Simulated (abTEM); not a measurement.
# TiCo₃ seen along [110] in a scanning transmission electron microscope

TiCo₃ in the cubic space group Pm3̄m, a = 3.570 Å. Multislice simulation (abTEM) with 300 keV electrons focused to a probe of 18 mrad half-angle, through 30 Å of crystal along [110], with the atoms at rest. The potential is that of free atoms plus the change by bonding from a PBE density from GPAW (a 450 eV cutoff and 7 × 7 × 7 k-points). The annular bright-field detector collects from 9 to 18 mrad. Columns that are equal by symmetry are averaged.

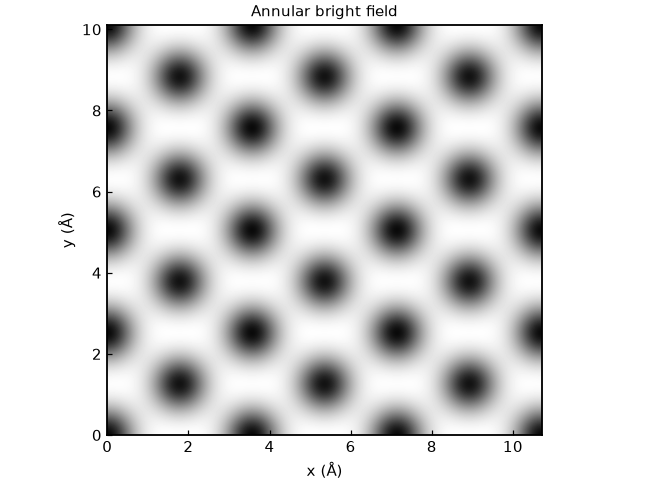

In the annular bright field atoms are dark: the Co/Ti column lies about 27 % under the open gap and Co about 26 %.

The run says nothing on whether this crystal structure is the stable one.

Cost of the run (abTEM, STEM image, TiCo3): 29 s of wall time on 1 thread of Arm Neoverse N1, shared host.
